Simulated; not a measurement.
# As3Ru: one candidate of a structure search

The task: take a trial cell of As3Ru to zero force and stress.

Computed with an electronic-structure code (DFT PBE, scalar-relativistic, plane waves, PAW, unless a step's input says otherwise).

### Step 1. Starting point

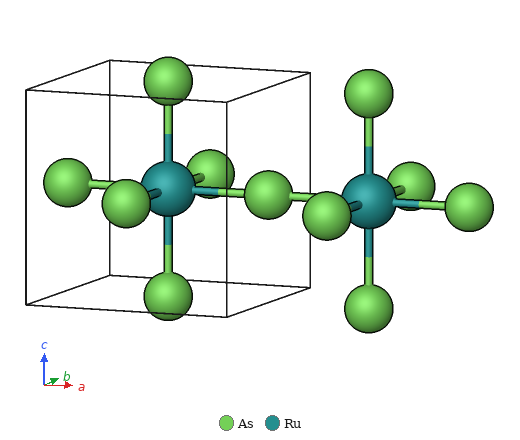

The starting structure, seen slightly off an axis (arsenic green, ruthenium teal). 2×1×1 cells are drawn. Atoms on the faces are drawn again on the opposite ones.

Coordinates:

```cif
data_structure
_symmetry_space_group_name_H-M 'P 1'
_symmetry_Int_Tables_number 1
_cell_length_a 4.6347
_cell_length_b 4.6347
_cell_length_c 4.6347
_cell_angle_alpha 90.000
_cell_angle_beta 90.000
_cell_angle_gamma 90.000
_cell_volume 99.56
loop_
_atom_site_label
_atom_site_type_symbol
_atom_site_fract_x
_atom_site_fract_y
_atom_site_fract_z
_atom_site_occupancy
As1 As 0.00000 0.50000 0.50000 1
As2 As 0.50000 0.00000 0.50000 1
As3 As 0.50000 0.50000 0.00000 1
Ru1 Ru 0.50000 0.50000 0.50000 1
```

Recipe of the guess: random cell by space group and Wyckoff sites (Pm-3m, No. 221). Lengths come from tabulated atomic sizes and are only a guess.

### Step 2. The guess as it stands, on a coarse mesh

input.yaml reads:

```yaml
crystal:
  lattice:
    - [4.63472904, 0.0, 0.0]
    - [0.0, 4.63472904, 0.0]
    - [0.0, 0.0, 4.63472904]
  atoms:
    - { symbol: As, position: [0.0, 0.5, 0.5] }
    - { symbol: As, position: [0.5, 0.0, 0.5] }
    - { symbol: As, position: [0.5, 0.5, 0.0] }
    - { symbol: Ru, position: [0.5, 0.5, 0.5] }
basis:
  ecutwfc: 420
kpoints:
  mp_grid: { grid: [4, 4, 4] }
hamiltonian:
  xc: pbe
scf:
  occupations: { method: gaussian, width: 0.1 }
  lower_state_search: "off"
output:
  forces: true
  stress: true
  eigenvalues: true
```

Started as:

```console
$ dft run input.yaml --threads 1 --pin off --max-ram 2048MiB --backend cpu --events-out ev --progress --plain --runs-dir out
```

Standard output (excerpt; [...] marks lines left out):

```text
[...]
SCF converged after 8 iterations
Free energy (F): -20443.659066 eV
[...]
E sigma→0 (E₀):  -20443.636114 eV
Entropy (-TS):   -0.045904 eV (-11.476 meV/atom)
Fermi energy:    9.024692 eV
[...]
--- Forces (eV/Å), atoms counted from 1 ---
  atom   1  As     0.00000000    -0.00000000     0.00000000
  atom   2  As    -0.00000000    -0.00000000    -0.00000000
  atom   3  As     0.00000000    -0.00000000    -0.00000000
  atom   4  Ru     0.00000000    -0.00000000    -0.00000000
[...]
--- Stress (GPa, compression-positive) ---
       11.220827       0.000000       0.000000
        0.000000      11.220827       0.000000
        0.000000       0.000000      11.220827
  P = ⅓ Tr σ = 11.2208 GPa (112.208 kbar)
--- Band table (eV; the first three rows and the last of 10) ---
[...]
```

Run time: 2.4 s. Hardware: 1 thread of Intel Xeon Platinum 8175M at 2.50GHz (Skylake/Cascade Lake), shared host; peak memory 0.42 GiB.

From the probe: pressure 11.2 GPa, largest force 0.00 eV/Å, gap on this mesh none (metal). A guess like this is first relaxed loosely on the coarse mesh.

### Step 3. A loose first relaxation

Edit input.yaml of step 2 so:

```diff
@@ -23 +23,6 @@
   eigenvalues: true
+relax:
+  adjacent_minimum: "off"
+  f_tol: 0.04
+  max_steps: 70
+  cell: { stress_tol: 0.4 }
```

Started as:

```console
$ dft run input.yaml --threads 1 --pin off --max-ram 2048MiB --backend cpu --events-out ev --progress --plain --runs-dir out
```

Standard output:

```text
Warning: RAYON_NUM_THREADS=1 ignored (pool sized by the plan → 1); use --threads N
Engine: dft, x86_64-unknown-linux-gnu
Pseudopotentials: kind: paw
Pseudopotential: As, paw, valence charge 15, recommended cutoff 420 eV (normal), As.paw
Pseudopotential: Ru, paw, valence charge 16, recommended cutoff 420 eV (normal), Ru.paw
Functional definition: PBE
  parameter kappa = 0.804
  parameter beta = 0.06672455060314922
  exchange = pbe_x(kappa = kappa, mu = beta*pi^2/3)
  correlation = pbe_c(beta = beta)
Crystal: 4 atoms, lattice volume = 99.557 Å³
Basis set: ecut = 420 eV, 1935 PW (Γ), exchange–correlation on 64×64×64 points (8 copies of the dense FFT grid, shifted against one another)
Bands: 37, of which v1, the nominal top of the filled ones, is band 31 counted from 1 (30 counted from 0)
Symmetry: 48 space group operations
Space group: Pm-3m (ITA 221), of the structure as read, at distance tolerance 4.6e-5 Å
k-points: 10 of 64
Non-local potential: As, projectors of the file, l = 0: 2, l = 1: 2, l = 2: 3, l = 3: 1
Non-local potential: Ru, projectors of the file, l = 0: 3, l = 1: 2, l = 2: 2, l = 3: 1
PAW form: soft (Blöchl's): semilocal exchange-correlation on the pseudo side does not see the compensation charge
PAW one-centre angular grid: As, 590 points (default); XC on 64 Gauss nodes
PAW one-centre angular grid: Ru, 590 points (default); XC on 64 Gauss nodes
Initial density: superposition of atomic densities (neutral atoms: chi_scale 0, normalization atom), corrected by the library's trained network
Initial wavefunctions: pseudopotential atomic-orbital guess
Functional: x = pbe(κ = 0.804, μ = 0.2195149727645171), c = pbe(β = 0.06672455060314922)
SCF iter   1: F=—  HF=-20443.658836 eV  |F-HF|=—  |Δ(HF+E_count)|=         —  Δρ=4.67e-3  dr2=3.58e-2  ethr=1.77e-3  ⟨swp⟩=6.1  Hψ=1357  notcnv=0
preconditioner: auto → LDOS  [metal: Δε(μ)=0.067 eV  Ē_g=7.790 eV  σ=0.100 eV  W_gap=0.36  n_scr=26 (ndim 8)  ℏωp=17.8 eV  f_vac=0.156  D(μ)=9.27/eV (n_scr^D=122)  β→1.0]
SCF iter   2: F=—  HF=-20443.658836 eV  |F-HF|=—  |Δ(HF+E_count)|=   2.12e-8  Δρ=2.82e-3  dr2=1.25e-2  ethr=5.86e-5  ⟨swp⟩=2.0  Hψ=527  notcnv=0  defer=7
SCF iter   3: F=—  HF=-20443.659138 eV  |F-HF|=—  |Δ(HF+E_count)|=   3.03e-4  Δρ=1.27e-3  dr2=2.90e-3  ethr=2.05e-5  ⟨swp⟩=1.6  Hψ=364  notcnv=0  defer=7
SCF iter   4: F=—  HF=-20443.659055 eV  |F-HF|=—  |Δ(HF+E_count)|=   8.33e-5  Δρ=7.52e-4  dr2=1.04e-3  ethr=4.75e-6  ⟨swp⟩=1.7  Hψ=368  notcnv=0  defer=7
SCF iter   5: F=—  HF=-20443.658955 eV  |F-HF|=—  |Δ(HF+E_count)|=   1.00e-4  Δρ=2.25e-4  dr2=1.14e-4  ethr=1.70e-6  ⟨swp⟩=3.0  Hψ=646  notcnv=0  defer=7
SCF iter   6: F=—  HF=-20443.658956 eV  |F-HF|=—  |Δ(HF+E_count)|=   1.79e-6  Δρ=1.28e-4  dr2=3.53e-5  ethr=1.87e-7  ⟨swp⟩=2.0  Hψ=622  notcnv=0  defer=7
SCF iter   7: F=—  HF=-20443.659063 eV  |F-HF|=—  |Δ(HF+E_count)|=   1.07e-4  Δρ=5.04e-5  dr2=3.97e-6  ethr=5.78e-8  ⟨swp⟩=2.0  Hψ=609  notcnv=0  defer=7
SCF iter   8: F=-20443.659066 eV  HF=-20443.659066 eV  |F-HF|=1.48e-7  |Δ(HF+E_count)|=   2.32e-6  Δρ=7.21e-6  dr2=8.10e-8  ethr=1.64e-10  ⟨swp⟩=8.1  Hψ=1723  notcnv=0
SCF 1 converged in 8 iterations: F = -20443.659066 eV  dr2 = 8.10e-8
relax step   1: F+E_penalty+E_count = -20443.65906567 eV  Δ(F+E_penalty+E_count) = +0.000e0 eV  max|allowed force component| = 3.648e-29 eV/Å  Δτ_max = 0.0000 Å  P = +11.221 GPa  Ω = 99.557 Å³  (8 SCF iters, dr2 threshold 1.00e-7 eV, accepted)
Crystal: 4 atoms, lattice volume = 113.394 Å³
Basis set: ecut = 420 eV, 2205 PW (Γ), exchange–correlation on 64×64×64 points (8 copies of the dense FFT grid, shifted against one another)
Initial density: handed on by an earlier stage of this run
Initial wavefunctions: those handed on with the density
iter 1 solved again at ethr=1.29e-4 eV; its pass at ethr=3.10e-3 eV (dr2=7.85e-2 eV) is discarded
SCF iter   1: F=—  HF=-20444.064293 eV  |F-HF|=—  |Δ(HF+E_count)|=         —  Δρ=5.49e-3  dr2=7.70e-2  ethr=1.29e-4  ⟨swp⟩=1.4  Hψ=2064  notcnv=0
preconditioner: auto → LDOS  [metal: Δε(μ)=0.027 eV  Ē_g=7.081 eV  σ=0.100 eV  W_gap=0.15  n_scr=26 (ndim 8)  ℏωp=16.7 eV  f_vac=0.179  D(μ)=9.29/eV (n_scr^D=92)  β→1.0]
SCF iter   2: F=—  HF=-20444.056288 eV  |F-HF|=—  |Δ(HF+E_count)|=   8.00e-3  Δρ=4.41e-3  dr2=4.66e-2  ethr=1.26e-4  ⟨swp⟩=2.9  Hψ=654  notcnv=0
SCF iter   3: F=—  HF=-20444.054378 eV  |F-HF|=—  |Δ(HF+E_count)|=   1.91e-3  Δρ=2.30e-3  dr2=1.16e-2  ethr=7.64e-5  ⟨swp⟩=2.0  Hψ=590  notcnv=0
SCF iter   4: F=—  HF=-20444.053665 eV  |F-HF|=—  |Δ(HF+E_count)|=   7.14e-4  Δρ=1.57e-3  dr2=5.32e-3  ethr=1.91e-5  ⟨swp⟩=2.0  Hψ=600  notcnv=0
SCF iter   5: F=—  HF=-20444.052990 eV  |F-HF|=—  |Δ(HF+E_count)|=   6.75e-4  Δρ=3.85e-4  dr2=1.72e-4  ethr=8.72e-6  ⟨swp⟩=2.0  Hψ=609  notcnv=0
SCF iter   6: F=—  HF=-20444.052966 eV  |F-HF|=—  |Δ(HF+E_count)|=   2.34e-5  Δρ=6.07e-5  dr2=4.69e-6  ethr=2.83e-7  ⟨swp⟩=2.0  Hψ=467  notcnv=0
SCF iter   7: F=-20444.052973 eV  HF=-20444.052973 eV  |F-HF|=6.03e-7  |Δ(HF+E_count)|=   6.32e-6  Δρ=1.54e-5  dr2=3.36e-7  ethr=6.56e-10  ⟨swp⟩=5.1  Hψ=1803  notcnv=0
SCF 2 converged in 7 iterations: F = -20444.052973 eV  dr2 = 3.36e-7
relax step   2: F+E_penalty+E_count = -20444.05297322 eV  Δ(F+E_penalty+E_count) = -3.939e-1 eV  max|allowed force component| = 6.870e-30 eV/Å  Δτ_max = 0.0000 Å  P = -0.706 GPa  Ω = 113.394 Å³  energy of the carried Pulay correction = -2.341e-3 eV  (7 SCF iters, dr2 threshold 4.00e-7 eV, accepted)
Crystal: 4 atoms, lattice volume = 112.469 Å³
iter 1 solved again at ethr=3.10e-7 eV; its pass at ethr=3.10e-3 eV (dr2=1.89e-4 eV) is discarded
SCF iter   1: F=—  HF=-20444.055677 eV  |F-HF|=—  |Δ(HF+E_count)|=         —  Δρ=2.67e-4  dr2=1.50e-4  ethr=3.10e-7  ⟨swp⟩=3.4  Hψ=2011  notcnv=0
preconditioner: auto → LDOS  [metal: Δε(μ)=0.031 eV  Ē_g=7.151 eV  σ=0.100 eV  W_gap=0.17  n_scr=26 (ndim 8)  ℏωp=16.8 eV  f_vac=0.179  D(μ)=9.30/eV (n_scr^D=92)  β→1.0]
SCF iter   2: F=—  HF=-20444.055568 eV  |F-HF|=—  |Δ(HF+E_count)|=   1.09e-4  Δρ=2.16e-4  dr2=1.05e-4  ethr=2.45e-7  ⟨swp⟩=3.0  Hψ=669  notcnv=0
SCF iter   3: F=—  HF=-20444.055563 eV  |F-HF|=—  |Δ(HF+E_count)|=   5.48e-6  Δρ=1.21e-4  dr2=3.43e-5  ethr=1.73e-7  ⟨swp⟩=2.0  Hψ=597  notcnv=0
SCF iter   4: F=—  HF=-20444.055564 eV  |F-HF|=—  |Δ(HF+E_count)|=   1.19e-6  Δρ=8.93e-5  dr2=1.89e-5  ethr=5.62e-8  ⟨swp⟩=2.0  Hψ=520  notcnv=0
SCF iter   5: F=—  HF=-20444.055560 eV  |F-HF|=—  |Δ(HF+E_count)|=   3.88e-6  Δρ=3.03e-5  dr2=1.64e-6  ethr=3.09e-8  ⟨swp⟩=2.0  Hψ=534  notcnv=0
SCF iter   6: F=-20444.055560 eV  HF=-20444.055560 eV  |F-HF|=3.12e-8  |Δ(HF+E_count)|=   1.85e-7  Δρ=4.27e-6  dr2=2.18e-8  ethr=6.56e-10  ⟨swp⟩=3.7  Hψ=1556  notcnv=0
SCF 3 converged in 6 iterations: F = -20444.055560 eV  dr2 = 2.18e-8
relax step   3: F+E_penalty+E_count = -20444.05556007 eV  Δ(F+E_penalty+E_count) = -2.587e-3 eV  max|allowed force component| = 2.906e-28 eV/Å  Δτ_max = 0.0000 Å  P = -0.135 GPa  Ω = 112.469 Å³  energy of the carried Pulay correction = -2.194e-3 eV  (6 SCF iters, dr2 threshold 4.00e-7 eV, accepted)
Basis set: ecut = 420 eV, 2205 PW (Γ), exchange–correlation on 72×72×72 points (8 copies of the dense FFT grid, shifted against one another)
Initial wavefunctions: pseudopotential atomic-orbital guess (no wavefunctions were taken with the density)
iter 1 solved again at ethr=1.66e-7 eV; its pass at ethr=3.10e-3 eV (dr2=1.01e-4 eV) is discarded
SCF iter   1: F=—  HF=-20444.056196 eV  |F-HF|=—  |Δ(HF+E_count)|=         —  Δρ=2.47e-4  dr2=3.76e-6  ethr=1.66e-7  ⟨swp⟩=3.8  Hψ=2249  notcnv=0
preconditioner: auto → LDOS  [metal: Δε(μ)=0.031 eV  Ē_g=7.150 eV  σ=0.100 eV  W_gap=0.17  n_scr=26 (ndim 8)  ℏωp=16.8 eV  f_vac=0.174  D(μ)=9.30/eV (n_scr^D=92)  β→1.0]
SCF iter   2: F=—  HF=-20444.058058 eV  |F-HF|=—  |Δ(HF+E_count)|=   1.86e-3  Δρ=2.11e-5  dr2=6.91e-7  ethr=6.16e-9  ⟨swp⟩=2.6  Hψ=696  notcnv=0
SCF iter   3: F=—  HF=-20444.058053 eV  |F-HF|=—  |Δ(HF+E_count)|=   4.82e-6  Δρ=1.28e-5  dr2=1.00e-7  ethr=1.13e-9  ⟨swp⟩=2.0  Hψ=638  notcnv=0
SCF iter   4: F=—  HF=-20444.058056 eV  |F-HF|=—  |Δ(HF+E_count)|=   3.71e-6  Δρ=5.72e-6  dr2=7.04e-8  ethr=1.64e-10  ⟨swp⟩=2.0  Hψ=638  notcnv=0
SCF iter   5: F=—  HF=-20444.058057 eV  |F-HF|=—  |Δ(HF+E_count)|=   1.36e-7  Δρ=2.89e-6  dr2=2.41e-8  ethr=1.15e-10  ⟨swp⟩=2.1  Hψ=449  notcnv=0
SCF iter   6: F=—  HF=-20444.058057 eV  |F-HF|=—  |Δ(HF+E_count)|=   5.78e-9  Δρ=1.85e-6  dr2=6.42e-9  ethr=3.95e-11  ⟨swp⟩=1.8  Hψ=426  notcnv=0
SCF iter   7: F=-20444.058057 eV  HF=-20444.058057 eV  |F-HF|=1.06e-10  |Δ(HF+E_count)|=  3.60e-10  Δρ=4.86e-7  dr2=5.00e-10  ethr=4.20e-12  ⟨swp⟩=4.2  Hψ=1136  notcnv=0
SCF 4 converged in 7 iterations: F = -20444.058057 eV  dr2 = 5.00e-10
relax step   4: F+E_penalty+E_count = -20444.05805659 eV  Δ(F+E_penalty+E_count) = -2.497e-3 eV  max|allowed force component| = 1.249e-28 eV/Å  Δτ_max = 0.0000 Å  P = -0.113 GPa  Ω = 112.469 Å³  stress off target by 1.13e-1 GPa  SCF on the basis re-selected at this cell (its energy is not comparable with the rows above)  (7 SCF iters)
basis re-selected at this cell: Δ(F+E_penalty+E_count) = -2.497e-3 eV, ΔP = +0.022 GPa vs the last step (what re-selecting the basis moved, of the pressure what is left beyond the Pulay correction that the steps carried, after the strain that the cell walked since its last selection, with what the two solves' SCF thresholds leave and, on support functions, any second-order correction that the steps lacked; it is no measure of the basis error at this ecutwfc). The dense FFT grid was sized anew with the basis: this SCF ran on 36×36×36 points, the steps before it on 32×32×32, so part of this shift can come from that change (see relax.cell in the input reference). This SCF's stress stands 1.13e-1 GPa from its target on what of the cell is left free (relax.cell.stress_tol is 4.00e-1 GPa) and its largest allowed force component is 1.25e-28 eV/Å (relax.f_tol is 4.00e-2 eV/Å): within both
SCF converged after 7 iterations
Free energy (F): -20444.058057 eV
Harris-Foulkes:  -20444.058057 eV  (|F-HF|=1.06e-10)
Internal energy: -20444.011551 eV  (E = F + TS)
E sigma→0 (E₀):  -20444.034804 eV
Entropy (-TS):   -0.046506 eV (-11.627 meV/atom)
Fermi energy:    7.413877 eV
--- Per-component energies (eV) ---
  E_band       = -1151.642059
  E_kinetic    = 819.391363
  E_local      = -9466.828513  (includes V_loc(G=0)·N_el)
  E_nonlocal   = -1666.807110
  E_hartree    = 4579.075982
  E_xc         = -424.155475
  E_vxc        = -471.294086  (∫ρ·V_xc dr)
  E_paw        = -8965.635370  (= ΣΔE_a)
  E_vpaw       = 475.744022  (= ΣTr[D̂ρ^β])
  E_aug_tail   = -0.000151  (compensation charges beyond the density's cutoff)
  E_ewald      = -5319.052275
  E_smearing   = -0.046506  (= −TS)
  E_closure    = -0.000000  (closes the sum)
  Σ components = -20444.058057   (vs F -20444.058057, Δ=0.00e0)
--- Forces (eV/Å), atoms counted from 1 ---
  atom   1  As    -0.00000000    -0.00000000     0.00000000
  atom   2  As    -0.00000000    -0.00000000    -0.00000000
  atom   3  As     0.00000000     0.00000000    -0.00000000
  atom   4  Ru    -0.00000000    -0.00000000    -0.00000000
  max |Σ_I F_I| component: 1.74e-28 eV/Å
--- Stress (GPa, compression-positive) ---
       -0.112664       0.000000       0.000000
        0.000000      -0.112664      -0.000000
        0.000000      -0.000000      -0.112664
  P = ⅓ Tr σ = -0.1127 GPa (-1.127 kbar)
--- Band table (eV; the first three rows and the last of 10) ---
  k-point 0: bands = ["-65.5749", "-35.6565", "-35.6565", "-35.6565", "-28.7831", "-28.7831", "-28.7818", "-28.7818", "-28.7818", "-28.7770", "-28.7225", "-28.7224", "-28.7224", "-28.7224", "-28.7217", "-28.7217", "-28.7087", "-28.7087", "-28.7087", "-5.1125", "-3.0388", "-3.0388", "3.8441", "3.8441", "3.8441", "4.8930", "4.8930", "4.8930", "6.8785", "6.8785", "7.4738", "7.4738", "7.4738", "8.6708", "8.6708", "8.6708", "10.4042"]
  k-point 1: bands = ["-65.5748", "-35.6622", "-35.6566", "-35.6566", "-28.7831", "-28.7823", "-28.7818", "-28.7818", "-28.7818", "-28.7778", "-28.7224", "-28.7222", "-28.7217", "-28.7202", "-28.7202", "-28.7127", "-28.7105", "-28.7105", "-28.7087", "-4.8583", "-3.1242", "-3.0167", "2.9361", "3.8576", "3.8576", "4.6659", "4.6659", "4.9018", "6.3346", "6.8583", "7.0911", "7.8553", "7.8553", "8.6344", "8.6344", "9.1089", "11.4546"]
  k-point 2: bands = ["-65.5748", "-35.6679", "-35.6567", "-35.6567", "-28.7831", "-28.7818", "-28.7818", "-28.7818", "-28.7811", "-28.7790", "-28.7224", "-28.7222", "-28.7217", "-28.7156", "-28.7156", "-28.7146", "-28.7146", "-28.7087", "-28.7035", "-4.5244", "-3.2851", "-2.9943", "2.2412", "3.8673", "3.8673", "4.4851", "4.4851", "4.9106", "5.8124", "6.6887", "6.9246", "8.2830", "8.2830", "8.5055", "8.5055", "9.3305", "13.4891"]
  k-point 9: bands = ["-65.5745", "-35.6685", "-35.6685", "-35.6685", "-28.7840", "-28.7813", "-28.7813", "-28.7813", "-28.7808", "-28.7808", "-28.7154", "-28.7154", "-28.7154", "-28.7139", "-28.7139", "-28.7139", "-28.7032", "-28.7032", "-28.7032", "-3.0645", "-3.0645", "-3.0645", "1.2663", "2.5106", "2.5106", "2.6740", "2.6740", "2.6740", "7.6105", "7.6105", "7.6105", "9.5669", "9.5669", "9.5669", "10.7790", "14.2169", "14.2169"]
--- Relaxed structure (3 steps of the walk, 3 accepted, 1 SCFs on fresh bases) ---
  F+E_penalty+E_count = -20444.05805659 eV   max|allowed force component| = 1.249e-28 eV/Å   (the final SCF, on the basis selected at the relaxed cell)
  cell:  # Å, volume = 112.4689 Å³
    - [4.8270019610582935, -1.8296334471678737e-33, 2.1185229388259594e-33]
    - [-1.8296334471678737e-33, 4.8270019610582935, 6.419766481290786e-35]
    - [1.9901276092001435e-33, 0.0, 4.8270019610582935]
  atoms:
    - { symbol: As, position: [-1.0821436420978607e-36, 0.5000000000000001, 0.5000000000000001] }
    - { symbol: As, position: [0.5000000000000001, 6.763397763119541e-37, 0.5000000000000001] }
    - { symbol: As, position: [0.5000000000000001, 0.5000000000000001, 8.116077315717277e-38] }
    - { symbol: Ru, position: [0.5000000000000001, 0.5000000000000001, 0.5000000000000001] }
```

It took 11 s on 1 thread of Intel Xeon Platinum 8175M at 2.50GHz (Skylake/Cascade Lake), shared host; peak memory 0.45 GiB.

Relaxation path:

| step | energy from step 1 (eV/cell) | largest force component (eV/Å) | pressure (GPa) | volume (Å³) |
| --- | --- | --- | --- | --- |
| 1 | 0.0000 | 0.0000 | 11.22 | 99.56 |
| 2 | -0.3939 | 0.0000 | -0.71 | 113.39 |
| 3 | -0.3965 | 0.0000 | -0.13 | 112.47 |
| 4 | -0.3990 | 0.0000 | -0.11 | 112.47 |

Step 1 is the start. Step 4 repeats the geometry before it on a plane-wave basis chosen anew for that cell, so its energy need not be comparable with the rows above.

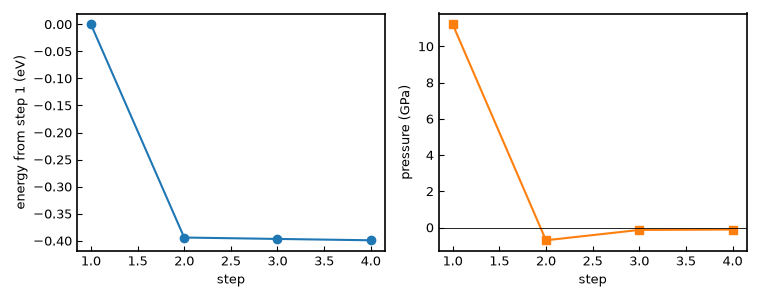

Energy and pressure along the relaxation.

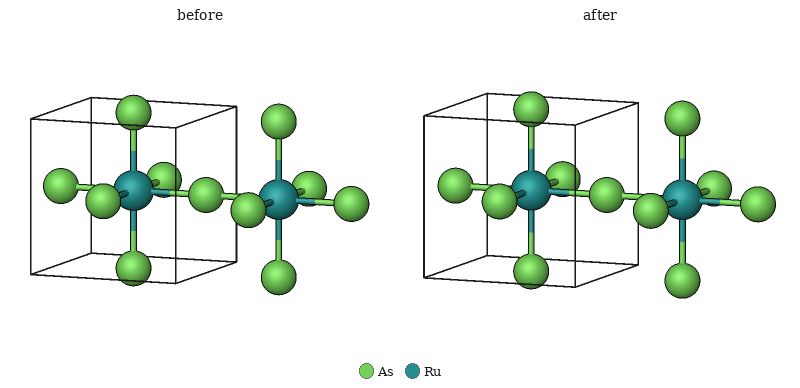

Before and after, at one scale.

|  | before | after | change |
| --- | --- | --- | --- |
| a (Å) | 4.635 | 4.827 | +4.1 % |
| b (Å) | 4.635 | 4.827 | +4.1 % |
| c (Å) | 4.635 | 4.827 | +4.1 % |
| volume (Å³/atom) | 24.89 | 28.12 | +13.0 % |
| shortest distance (Å) | 2.317 | 2.414 | +4.1 % |
| space group (0.01 Å) | Pm-3m | Pm-3m | same |

Forces and stress were held to the start's 48 operations: a distortion of lower symmetry was not tested.

### Step 4. Spin check on a coarse mesh

input.yaml reads:

```yaml
crystal:
  lattice:
    - [4.8270019611, 0.0, 0.0]
    - [0.0, 4.8270019611, 0.0]
    - [0.0, 0.0, 4.8270019611]
  atoms:
    - { symbol: As, position: [0.0, 0.5, 0.5] }
    - { symbol: As, position: [0.5, 0.0, 0.5] }
    - { symbol: As, position: [0.5, 0.5, 0.0] }
    - { symbol: Ru, position: [0.5, 0.5, 0.5], spin: 1.0 }
basis:
  ecutwfc: 420
kpoints:
  mp_grid: { grid: [4, 4, 4] }
hamiltonian:
  xc: pbe
scf:
  occupations: { method: gaussian, width: 0.1 }
  lower_state_search: "off"
output:
  forces: true
  stress: true
  eigenvalues: true
  populations: true
magnetization:
  spin_polarized: true
```

Started as:

```console
$ dft run input.yaml --threads 1 --pin off --max-ram 2048MiB --backend cpu --events-out ev --progress --plain --runs-dir out
```

Standard output (excerpt; [...] marks lines left out):

```text
[...]
SCF converged after 15 iterations
Magnetization: 1.0399 μB (31.0200 up, 29.9800 down)
Absolute magnetization: 1.0651 μB (∫|ρ↑−ρ↓|, with the PAW one-centre terms)
Spin contamination: 0.0104 ħ² per cell (⟨S²⟩ above its minimum at these occupations)
Per-site moments (μB) at R_I (Å): [(0.051259302023661454, 0.9955691544768749), (0.05125930202366154, 0.9955691544768749), (0.05125930202366154, 0.9955691544768749), (0.5151118632990921, 0.9955691544768749)]
Free energy (F): -20444.080435 eV
[...]
E sigma→0 (E₀):  -20444.067117 eV
Entropy (-TS):   -0.026635 eV (-6.659 meV/atom)
Fermi energy:    7.481482 eV
[...]
--- Forces (eV/Å), atoms counted from 1 ---
  atom   1  As     0.00000000     0.00000000     0.00000000
  atom   2  As     0.00000000    -0.00000000    -0.00000000
  atom   3  As    -0.00000000    -0.00000000     0.00000000
  atom   4  Ru    -0.00000000     0.00000000     0.00000000
[...]
--- Stress (GPa, compression-positive) ---
       -0.099228       0.000000       0.000000
        0.000000      -0.099228       0.000000
        0.000000       0.000000      -0.099228
  P = ⅓ Tr σ = -0.0992 GPa (-0.992 kbar)
--- Band table (eV; the first three rows and the last of 20) ---
[...]
--- Löwdin populations: 4 sites ---
  site symbol       q [e]    m [muB]
     0     As     14.9861     0.1641
     1     As     14.9861     0.1641
     2     As     14.9861     0.1641
     3     Ru     15.8782     0.5443
  spilling = 0.002678 (of n_electrons = 61.000000)
```

Wall time 11 s (1 thread of Intel Xeon Platinum 8175M at 2.50GHz (Skylake/Cascade Lake), shared host); peak memory 0.45 GiB.

Per atom:

```tsv
atom	moment in the atom's sphere (μB)	Löwdin electrons
As1	0.05	14.99
As2	0.05	14.99
As3	0.05	14.99
Ru4	0.52	15.88
```

The Löwdin counts miss 0.16 of the 61 electrons, which the atomic orbitals do not span, so they are no charges.

The same cell is solved with trial moments on Ru. The largest site moment that stays is 0.52 μB and the cell's total 1.04 μB. The workflow keeps spin only above 0.25 μB on a site, so spin is kept from here on.

(Part 1 of 2 ends here.)
